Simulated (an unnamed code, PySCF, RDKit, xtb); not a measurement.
# Which structure has the formula CHCaFO?

Task: start from the formula CHCaFO, draw up candidate structures, narrow them down in stages, and characterise the one that lies lowest at 400 K.

Plan: many cheap relaxations first (GFN2-xTB), then density-functional screening, relaxation at B3LYP-D3(BJ)/def2-SVP, vibrations and a final energy. The numbers are computed, not measured.

7 further runs of the same task are left out: 7 set aside as unsound or not needed.

## 1. Candidates

A program enumerates the bonding patterns with one Lewis structure each (two rings at most, one unusual centre or charged pair), with their diastereomers. O–O, O–halogen and N–halogen bonds and N–N–N chains are not drawn. That gives 13 candidates.

| label | SMILES | spin |
| --- | --- | --- |
| c013 | F[C]1=[O+][CaH-]1 | singlet |
| c056 | O=[CH][Ca][F] | singlet |
| c091 | [CH][O][Ca][F] | singlet |
| c103 | F[C][O][CaH] | triplet |
| c298 | [OH][Ca][C]F | triplet |
| c371 | O[C][Ca][F] | triplet |
| c489 | [OH][Ca][C]F | singlet |
| c539 | [F][Ca-]1[CH+][O]1 | singlet |
| c554 | F[C][O][CaH] | singlet |
| c574 | O=[C](F)[CaH] | singlet |
| c698 | [CH][O][Ca][F] | triplet |
| c898 | F[C@@H]1[O][Ca]1 | singlet |
| c921 | O[C][Ca][F] | singlet |

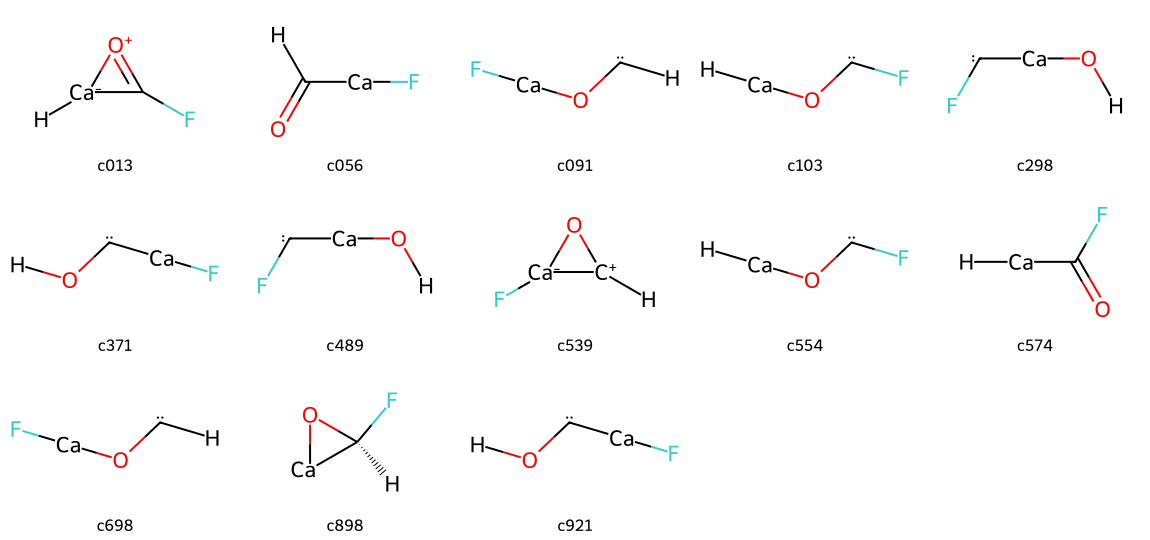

Structural formulas of the candidates.

Candidates are built by distance geometry, with a force field where one applies, in up to four conformers (letters a to d). 16 starts with atoms placed at random are added, to find patterns that the rules miss.

## 2. Search with GFN2-xTB

All 29 starts are relaxed the same way. One of them, c204 (atoms placed at random), in full:

Contents of start.xyz:

```xyz
5
c204
C     -0.108930     0.603180     0.177660
Ca     1.061870    -0.506060    -1.252960
F      0.293700     1.495470     0.925960
O      0.716870     0.753350     1.610740
H      1.098150    -0.975550     1.311480
```

On the command line:

```sh
$ xtb start.xyz --gfn 2 --opt
```

The program printed (excerpt; [...] marks lines left out):

```text
* xtb version 6.7.1
[...]
          :  # basis functions                  23          :
[...]
          :  # electrons                        20          :
[...]
          :  Hamiltonian                  GFN2-xTB          :
[...]
          :  net charge                          0          :
          :  unpaired electrons                  0          :
[...]
   *** convergence criteria satisfied after 49 iterations ***
[...]
   *** GEOMETRY OPTIMIZATION CONVERGED AFTER 44 ITERATIONS ***
[...]
   *** convergence criteria satisfied after 3 iterations ***
[...]
         ::                     SUMMARY                     ::
         :::::::::::::::::::::::::::::::::::::::::::::::::::::
         :: total energy             -11.938762692412 Eh    ::
         :: gradient norm              0.000935715080 Eh/a0 ::
         :: HOMO-LUMO gap              3.483800887501 eV    ::
         ::.................................................::
         :: SCC energy               -12.015474996614 Eh    ::
         :: -> isotropic ES            0.088462789352 Eh    ::
         :: -> anisotropic ES          0.006636096316 Eh    ::
         :: -> anisotropic XC          0.003133503685 Eh    ::
         :: -> dispersion             -0.002160084387 Eh    ::
         :: repulsion energy           0.076712304202 Eh    ::
         :: add. restraining           0.000000000000 Eh    ::
         :: total charge              -0.000000000000 e     ::
         :::::::::::::::::::::::::::::::::::::::::::::::::::::
[...]
        10        2.0000           -0.4145593             -11.2807 (HOMO)
        11                         -0.2865319              -7.7969 (LUMO)
[...]
     #   Z          covCN         q      C6AA      α(0)
     1   6          1.752     0.114    28.446     8.626
     2  20          2.836     0.598   196.678    34.659
     3   9          0.750    -0.447    14.130     4.440
     4   8          1.519    -0.102    15.969     5.390
     5   1          0.814    -0.163     8.529     4.585
[...]
     #   Z sym  total        # sym  WBO       # sym  WBO       # sym  WBO
 ---------------------------------------------------------------------------
     1   6      2.803 --     4      2.353     3      0.279     2      0.161
     2  20      1.898 --     5      0.918     3      0.598     4      0.221
                             1      0.161
     3   9      0.999 --     2      0.598     1      0.279
     4   8      2.670 --     1      2.353     2      0.221
     5   1      0.973 --     2      0.918
 ---------------------------------------------------------------------------
[...]
molecular dipole:
                 x           y           z       tot (Debye)
 q only:       -0.077      -0.841       0.618
   full:        0.054      -0.720       1.473       4.170
molecular quadrupole (traceless):
[...]
          | TOTAL ENERGY              -11.938762692412 Eh   |
          | GRADIENT NORM               0.000935715080 Eh/α |
          | HOMO-LUMO GAP               3.483800887501 eV   |
           -------------------------------------------------
[...]
```

## 3. The minima found

28 of the 29 relaxations converged; 14 ended on a minimum already found. 14 distinct structures remain:

| label | start | SMILES after | spin | energy (kcal/mol) | note |
| --- | --- | --- | --- | --- | --- |
| c013a | drawn and random | [F][CaH]1[C][O]1 ‡ | singlet | 0.0 | bonds changed |
| c285 | random | [F][CaH]1[C][O]1 ‡ | singlet | 4.0 |  |
| c056a | drawn and random | O=[CH][Ca][F] | singlet | 12.7 |  |
| c216 | random and drawn | [CH][O][Ca][F] ‡ | singlet | 23.1 |  |
| c129 | random | [F][C]1[O][CaH]1 ‡ | singlet | 29.0 |  |
| c898a | drawn | [CH]1[O][Ca][F]1 ‡ | singlet | 31.5 | bonds changed |
| c103a | drawn | [F][Ca]1[CH][O]1 ‡ | triplet | 45.4 | bonds changed |
| c698a | drawn | O=[CH][Ca][F] | triplet | 47.8 | bonds changed |
| c921a | drawn | [OH][C][Ca][F] ‡ | singlet | 50.7 |  |
| c120 | random | [OH][C][Ca][F] ‡ | singlet | 61.3 |  |
| c036 | random | [OH][C]([F])[Ca] ‡ | singlet | 68.3 |  |
| c371a | drawn | O[C][Ca][F] | triplet | 76.9 |  |
| c489a | drawn | [OH][Ca][C]F | singlet | 115.4 |  |
| c298a | drawn | [F][C][Ca]1[H][O]1 ‡ | triplet | 126.0 | bonds changed |

‡ marks the bonded skeleton alone, with all bonds drawn single: no Lewis structure was assigned that passes a check against the bond lengths.

GFN2-xTB has no spin polarisation, so it can't rank spin states and is rough for open shells.

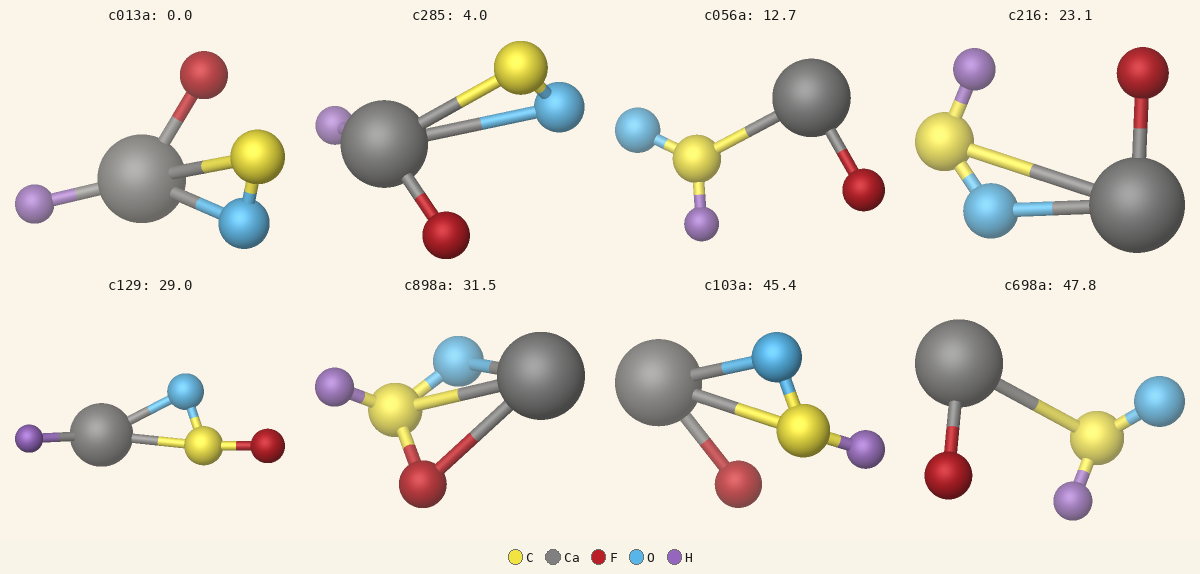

The 8 lowest minima that did not fall apart, with their GFN2-xTB energies in kcal/mol.

## 4. Single points on the low minima

A choice of the minima (the low ones first, few conformers of a pattern, up to a cap) and the lowest that fell apart get a single point at r2SCAN-D4/def2-SVP on the tight-binding geometry, and one at HF/STO-3G for comparison. The lowest singlets are also tried as triplets at the same geometry (label ending in t). The first, c013a:

Contents of input.yaml:

```yaml
crystal:
  periodic: [false, false, false]
  atoms:
    - {symbol: C, position_ang: [-2.731855, -1.457687, 2.136968]}
    - {symbol: Ca, position_ang: [-0.673993, -0.354324, 1.300857]}
    - {symbol: F, position_ang: [-2.095604, 0.445623, 2.237750]}
    - {symbol: O, position_ang: [-1.753608, -2.021000, 1.994686]}
    - {symbol: H, position_ang: [0.108196, -0.014297, -0.151566]}
basis:
  gaussian: {orbitals: def2-SVP}
hamiltonian: {xc: r2scan, dispersion: d4}
total_charge: 0
scf: {lower_state_search: off}
```

On the command line:

```sh
$ dft run input.yaml --threads 1 --pin off --max-ram 2610MiB --events-out events.jsonl --progress --plain --runs-dir runs
```

The program printed (excerpt; [...] marks lines left out):

```text
Warning: RAYON_NUM_THREADS=1 ignored (pool sized by the plan → 1); use --threads N
Functional definition: r2SCAN
  name "r2SCAN"
[...]
791 factors; their error is unknown
[...]
mean field -24243.80023119 eV, -890.9432254583 hartree, gradient 3.7e-7 eV, S^2 0.000000; 0 other end points of the search recorded, 0 dependent functions left out
reference -24243.80026395 eV, -890.9432266622 hartree; 22, 22 occupied and 49, 49 virtual orbitals, 791 factors
Total energy: -24243.82093904 eV, -890.9439864575 hartree
Checks for a lower state left out: stability, starts, cluster_reference, orbital_swaps, neighbouring_geometries, increment
```

Wall time 2 s (1 thread of Arm Neoverse V2, shared host).

Relative energies in kcal/mol, each column from its lowest structure that stays in one piece:

| label | SMILES | spin | GFN2-xTB | HF/STO-3G | r2SCAN-D4/def2-SVP |
| --- | --- | --- | --- | --- | --- |
| c056a | O=[CH][Ca][F] | singlet | 12.7 | 58.3 | 0.0 |
| c216 | [CH][O][Ca][F] ‡ | singlet | 23.1 | 90.2 | 15.9 |
| c103a | [F][Ca]1[CH][O]1 ‡ | triplet | 45.4 | 0.0 | 17.9 |
| c285 | [F][CaH]1[C][O]1 ‡ | singlet | 4.0 | 64.8 | 18.8 |
| c698a | O=[CH][Ca][F] | triplet | 47.8 | 50.9 | 22.9 |
| c013a | [F][CaH]1[C][O]1 ‡ | singlet | 0.0 | 56.5 | 29.0 |
| c129 | [F][C]1[O][CaH]1 ‡ | singlet | 29.0 | 7.2 | 36.9 |
| c285t | [F][CaH]1[C][O]1 ‡ | triplet | – | – | 94.2 |

‡ marks the bonded skeleton alone, with all bonds drawn single: no Lewis structure was assigned that passes a check against the bond lengths.

## 5. Third filter: density-functional geometries

4 candidates are relaxed at B3LYP-D3(BJ)/def2-SVP (chosen among the lowest in one piece, with other spins of them). The first, c056a:

Contents of input.yaml:

```yaml
crystal:
  periodic: [false, false, false]
  atoms:
    - {symbol: C, position_ang: [0.208144, -1.741566, -0.528850]}
    - {symbol: Ca, position_ang: [0.992063, -3.696857, 0.505976]}
    - {symbol: F, position_ang: [-0.490605, -3.878237, 1.610988]}
    - {symbol: O, position_ang: [0.727578, -1.087319, -1.380791]}
    - {symbol: H, position_ang: [-0.796348, -1.423900, -0.129375]}
basis:
  gaussian: {orbitals: def2-SVP}
hamiltonian: {xc: {name: B3LYP}, dispersion: d3bj}
scf: {lower_state_search: off}
relax: {f_tol: 0.003}
```

On the command line:

```sh
$ dft run input.yaml --threads 1 --pin off --max-ram 2610MiB --events-out events.jsonl --progress --plain --runs-dir runs
```

The program printed (excerpt; [...] marks lines left out):

```text
Warning: RAYON_NUM_THREADS=1 ignored (pool sized by the plan → 1); use --threads N
[...]
Functional definition: B3LYP
  name "B3LYP"
[...]
804 factors; integrals over basis functions are off by at most 2.7e-4 eV
[...]
mean field -24249.31207699 eV, -891.1457820553 hartree, gradient 1.9e-6 eV, S^2 0.000000; 0 other end points of the search recorded, 0 dependent functions left out
[...]
reference -24249.31236831 eV, -891.1457927610 hartree; 22, 22 occupied and 49, 49 virtual orbitals, 804 factors
relax step   1: F+E_penalty+E_count = -24249.45378207 eV  Δ(F+E_penalty+E_count) = +0.000e0 eV  max|allowed force component| = 1.717e0 eV/Å  Δτ_max = 0.0000 Å  (16 SCF iters, accepted)
[...]
relax step   6: F+E_penalty+E_count = -24250.03461824 eV  Δ(F+E_penalty+E_count) = -1.781e-1 eV  max|allowed force component| = 1.344e0 eV/Å  Δτ_max = 0.1984 Å  (27 SCF iters, accepted)
[...]
relax step  20: F+E_penalty+E_count = -24250.64333918 eV  Δ(F+E_penalty+E_count) = -1.954e-5 eV  max|allowed force component| = 4.864e-3 eV/Å  Δτ_max = 0.0032 Å  (16 SCF iters, accepted)
[...]
relax step  21: F+E_penalty+E_count = -24250.64334291 eV  Δ(F+E_penalty+E_count) = -3.731e-6 eV  max|allowed force component| = 7.841e-4 eV/Å  Δτ_max = 0.0010 Å  (15 SCF iters, accepted)
Total energy: -24250.64363132 eV, -891.1947157743 hartree
Atom 0 at    -0.302612    -1.413413    -0.542151 Å, force    -0.000415    -0.000557     0.000258 eV/Å
Atom 1 at     0.183842    -3.507938     0.437473 Å, force    -0.000312     0.000239     0.000038 eV/Å
Atom 2 at     0.461519    -4.752473     1.948624 Å, force     0.000104     0.000136    -0.000173 eV/Å
Atom 3 at     0.885099    -1.740684    -0.787373 Å, force     0.000784    -0.000191    -0.000060 eV/Å
Atom 4 at    -0.587015    -0.413371    -0.978625 Å, force    -0.000162     0.000374    -0.000064 eV/Å
Dipole moment:    -0.165022    -0.089172    -0.517565 e Å
Checks for a lower state left out: stability, starts, cluster_reference, orbital_swaps, neighbouring_geometries, increment
```

Wall time 44 s (1 thread of Arm Neoverse V2, shared host).

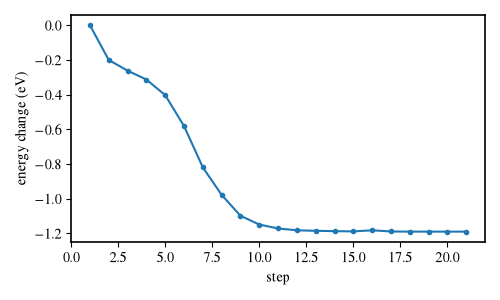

Energy along the run, all evaluated steps.

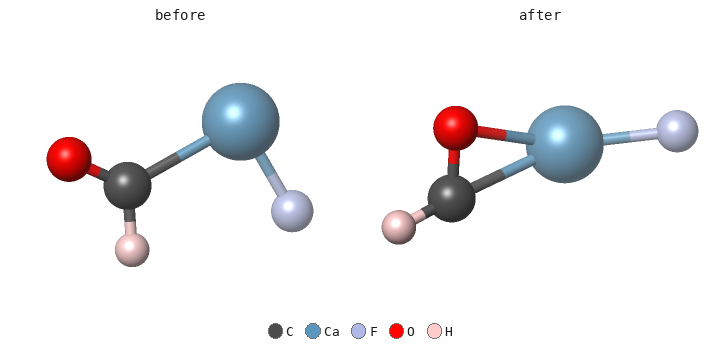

Before and after, at one scale.

After the run. Bond lengths: C1–Ca2 2.363 Å, Ca2–F3 1.977 Å, C1–O4 1.256 Å, Ca2–O4 2.262 Å, C1–H5 1.128 Å. Angles: C1–Ca2–F3 154.6°, C1–Ca2–O4 31.4°, F3–Ca2–O4 149.6°, Ca2–C1–O4 69.8°, C1–O4–Ca2 78.7°, Ca2–C1–H5 176.9°, O4–C1–H5 113.2°.

## 6. The relaxed candidates

| label | spin | r2SCAN-D4/def2-SVP (kcal/mol) | B3LYP-D3(BJ)/def2-SVP, relaxed (kcal/mol) | time | note |
| --- | --- | --- | --- | --- | --- |
| c216 | singlet | 15.9 | 0.0 | 73 s | same minimum as c056a |
| c056a | singlet | 0.0 | 0.0 | 44 s | rearranged to [F][Ca]1[CH][O]1 ‡ |
| c285 | singlet | 18.8 | 13.8 | 68 s | rearranged to [O][C][CaH][F] ‡ |
| c103a | triplet | 17.9 | 43.8 | 1.9 min | rearranged to [CH][O][Ca][F] ‡ |

‡ marks the bonded skeleton alone, with all bonds drawn single: no Lewis structure was assigned that passes a check against the bond lengths.

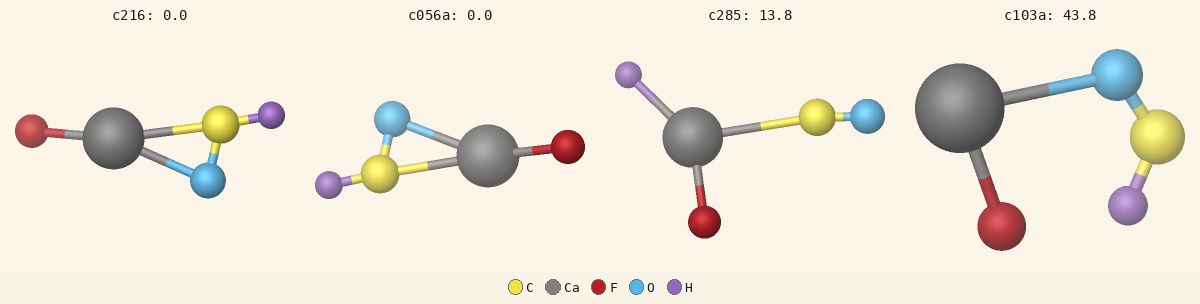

The relaxed structures, with energies at B3LYP-D3(BJ)/def2-SVP in kcal/mol.

## 7. Are they minima? Harmonic frequencies

The lowest few in one piece go on as finalists. Harmonic vibrations at B3LYP-D3(BJ)/def2-SVP test each finalist and give the zero-point energy and the thermal terms. The first, c056a:

Contents of input.yaml:

```yaml
crystal:
  periodic: [false, false, false]
  atoms:
    - {symbol: C, position_ang: [-0.302612, -1.413413, -0.542151]}
    - {symbol: Ca, position_ang: [0.183842, -3.507938, 0.437473]}
    - {symbol: F, position_ang: [0.461519, -4.752473, 1.948624]}
    - {symbol: O, position_ang: [0.885099, -1.740684, -0.787373]}
    - {symbol: H, position_ang: [-0.587015, -0.413371, -0.978625]}
basis:
  gaussian:
    orbitals: def2-SVP
hamiltonian:
  xc: {name: B3LYP}
  dispersion: d3bj
scf:
  lower_state_search: "off"
phonons: {}
```

On the command line:

```sh
$ dft run input.yaml --threads 1 --pin off --max-ram 2610MiB --events-out events.jsonl --progress --plain --runs-dir runs
```

The program printed (excerpt; [...] marks lines left out):

```text
Warning: RAYON_NUM_THREADS=1 ignored (pool sized by the plan → 1); use --threads N
[... 2 set-up lines as earlier in the session ...]
[...]
807 factors; integrals over basis functions are off by at most 3.3e-4 eV
[...]
mean field -24250.51414215 eV, -891.1899571350 hartree, gradient 5.7e-6 eV, S^2 0.000000; 0 other end points of the search recorded, 0 dependent functions left out
[...]
reference -24250.51443053 eV, -891.1899677330 hartree; 22, 22 occupied and 49, 49 virtual orbitals, 807 factors
[...]
807 factors; integrals over basis functions are off by at most 3.3e-4 eV
mean field -24250.51396040 eV, -891.1899504558 hartree, gradient 2.5e-6 eV, S^2 0.000000; 0 other end points of the search recorded, 0 dependent functions left out
[...]
reference -24250.51424868 eV, -891.1899610499 hartree; 22, 22 occupied and 49, 49 virtual orbitals, 807 factors
[...]
807 factors; integrals over basis functions are off by at most 3.3e-4 eV
[...]
mean field -24250.51413357 eV, -891.1899568199 hartree, gradient 9.8e-7 eV, S^2 0.000000; 0 other end points of the search recorded, 0 dependent functions left out
[...]
reference -24250.51442196 eV, -891.1899674181 hartree; 22, 22 occupied and 49, 49 virtual orbitals, 807 factors
Total energy: -24250.64364932 eV, -891.1947164360 hartree
Atom 0 at    -0.302612    -1.413413    -0.542151 Å, force    -0.000413    -0.000517     0.000196 eV/Å
Atom 1 at     0.183842    -3.507938     0.437473 Å, force    -0.000392     0.000252     0.000044 eV/Å
Atom 2 at     0.461519    -4.752473     1.948624 Å, force     0.000166     0.000133    -0.000189 eV/Å
Atom 3 at     0.885099    -1.740684    -0.787373 Å, force     0.000795    -0.000229     0.000009 eV/Å
Atom 4 at    -0.587015    -0.413371    -0.978625 Å, force    -0.000157     0.000361    -0.000060 eV/Å
Dipole moment:    -0.165021    -0.089173    -0.517563 e Å
Vibrations: 57.18 83.54 377.54 446.70 616.16 665.64 1341.34 1551.89 2800.38 cm⁻¹, zero-point energy 0.492241 eV
Checks for a lower state left out: stability, starts, cluster_reference, orbital_swaps, neighbouring_geometries, increment
```

Run time: 46 s. Hardware: 1 thread of Arm Neoverse V2, shared host.

## 8. Thermal terms of the finalists

At 400 K and 1 atm, ideal gas, rigid rotor and harmonic oscillator:

| label | SMILES | spin | point group | lowest mode (cm⁻¹) | zero-point (kcal/mol) | G − E (kcal/mol) |
| --- | --- | --- | --- | --- | --- | --- |
| c056a | [F][Ca]1[CH][O]1 ‡ | singlet | C1 | 57 | 11.4 | -15.7 |
| c285 | [O][C][CaH][F] ‡ | singlet | Cs | 30 | 7.2 | -22.6 |
| c103a | [CH][O][Ca][F] ‡ | triplet | Cs | 138 | 10.7 | -16.8 |

Chiral structures get −RT ln 2 for their mirror image.

‡ marks the bonded skeleton alone, with all bonds drawn single: no Lewis structure was assigned that passes a check against the bond lengths.

## 9. The final energy

Each finalist gets a single point at CCSD(T)/def2-TZVPP.

c056a, CCSD(T)/def2-TZVPP:

Edit input.yaml of step 7 so:

```diff
@@ -1 +1,3 @@
+basis:
+  gaussian: {orbitals: def2-TZVPP}
 crystal:
@@ -8,10 +10,3 @@
     - {symbol: H, position_ang: [-0.587015, -0.413371, -0.978625]}
-basis:
-  gaussian:
-    orbitals: def2-SVP
-hamiltonian:
-  xc: {name: B3LYP}
-  dispersion: d3bj
-scf:
-  lower_state_search: "off"
-phonons: {}
+magnetization: {spin_polarized: false, initial_magnetization: 0}
+correlation: {method: ccsd_t, frozen_orbitals: {O: 1, Ca: 5, C: 1, F: 1, H: 0}}
```

On the command line:

```sh
$ dft run input.yaml --threads 1 --pin off --max-ram 2610MiB --events-out events.jsonl --progress --plain --runs-dir runs
```

The program printed (excerpt; [...] marks lines left out):

```text
Warning: RAYON_NUM_THREADS=1 ignored (pool sized by the plan → 1); use --threads N
Functional definition: HF
  name "HF"
[...]
1067 factors; integrals over basis functions are off by at most 8.2e-4 eV
[...]
mean field -24208.89550154 eV, -889.6605003028 hartree, gradient 7.3e-7 eV, S^2 0.000000; 0 other end points of the search recorded, 0 dependent functions left out
8 core orbitals not correlated: weight in the atoms' cores, before any rotation towards them, 1.000 or more for the frozen orbitals, at most 0.000 for the correlated occupied ones
reference -24208.89550154 eV, -889.6605003028 hartree; 14, 14 occupied and 121, 121 virtual orbitals, 1067 factors
second order -23.02221463 eV of doubles, -0.00000000 eV of singles
cycle   1  -22.92100169 eV  change    1.0e-1 eV  update   1.2e-1
[...]
cycle  12  -23.56733308 eV  change   -2.6e-6 eV  update   1.2e-5
perturbative correction -0.78877628 eV, -0.0289869938 hartree
Total energy: -24233.25161090 eV, -890.5555708127 hartree
```

It took 49 s on 1 thread of Arm Neoverse V2, shared host; peak memory 0.97 GiB.

## 10. c285 at CCSD(T)/def2-TZVPP

Contents of input.yaml:

```yaml
crystal:
  periodic: [false, false, false]
  atoms:
    - {symbol: C, position_ang: [0.280837, 1.602661, 1.496764]}
    - {symbol: Ca, position_ang: [-0.059367, -0.449086, -0.407130]}
    - {symbol: F, position_ang: [1.749821, -0.141562, -1.136547]}
    - {symbol: O, position_ang: [0.563837, 2.441442, 2.190507]}
    - {symbol: H, position_ang: [-1.730547, -1.608776, -0.622355]}
basis:
  gaussian: {orbitals: def2-TZVPP}
correlation: {method: ccsd_t, frozen_orbitals: {O: 1, Ca: 5, C: 1, F: 1, H: 0}}
```

On the command line:

```sh
$ dft run input.yaml --threads 1 --pin off --max-ram 2610MiB --events-out events.jsonl --progress --plain --runs-dir runs
```

The program printed (excerpt; [...] marks lines left out):

```text
Warning: RAYON_NUM_THREADS=1 ignored (pool sized by the plan → 1); use --threads N
[... 2 set-up lines as earlier in the session ...]
[...]
1065 factors; integrals over basis functions are off by at most 7.3e-4 eV
[...]
mean field -24208.87933472 eV, -889.6599061833 hartree, gradient 1.5e-6 eV, S^2 0.000000; 0 other end points of the search recorded, 0 dependent functions left out
8 core orbitals not correlated: weight in the atoms' cores, before any rotation towards them, 1.000 or more for the frozen orbitals, at most 0.000 for the correlated occupied ones
reference -24208.87933472 eV, -889.6599061833 hartree; 14, 14 occupied and 121, 121 virtual orbitals, 1065 factors
second order -22.67592473 eV of doubles, -0.00000000 eV of singles
cycle   1  -22.55243145 eV  change    1.2e-1 eV  update   1.2e-1
[...]
cycle  12  -23.28399640 eV  change    3.2e-6 eV  update   6.0e-6
perturbative correction -0.77222694 eV, -0.0283788166 hartree
Total energy: -24232.93555807 eV, -890.5439560853 hartree
```

Run time: 48 s. Hardware: 1 thread of Arm Neoverse V2, shared host; peak memory 0.96 GiB.

(Continued in part 2 of 2.)
